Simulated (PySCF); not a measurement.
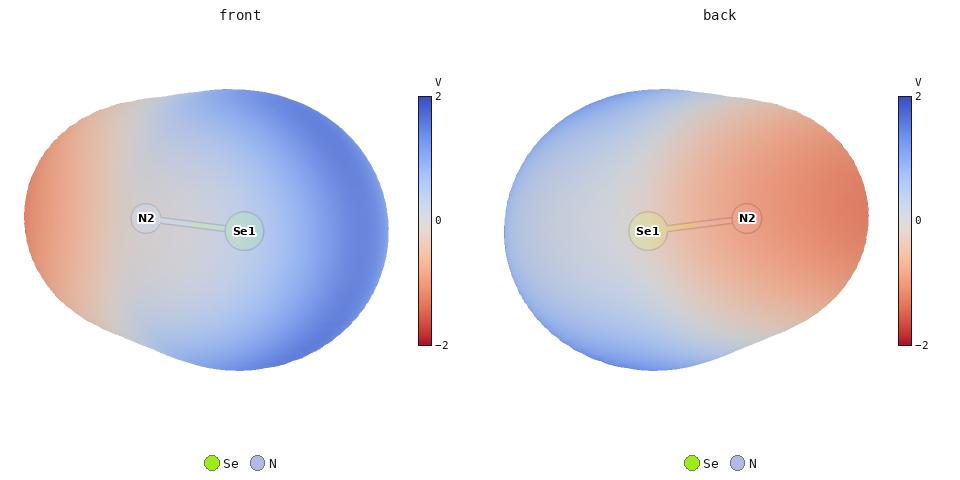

SeN (doublet). The molecular electrostatic potential painted on the density surface at 0.002 e/bohr³, seen from the front and from behind; red is negative and blue positive.

All numbers below come from PBE0/cc-pVTZ(-PP), non-relativistic Hamiltonian with scalar-relativistic core potentials where named, at a bond length of 1.647 Å in PySCF.

```xyz
2

Se    0.0000    0.0000   -0.2456
N     0.0000    0.0000    1.4014
```

Q: Where is the surface potential most negative and most positive?

A: The most negative region (about −1.2 V) lies over N2, the most positive (about +1.5 V) over Se1. N2 is a likely acceptor of a hydrogen bond.
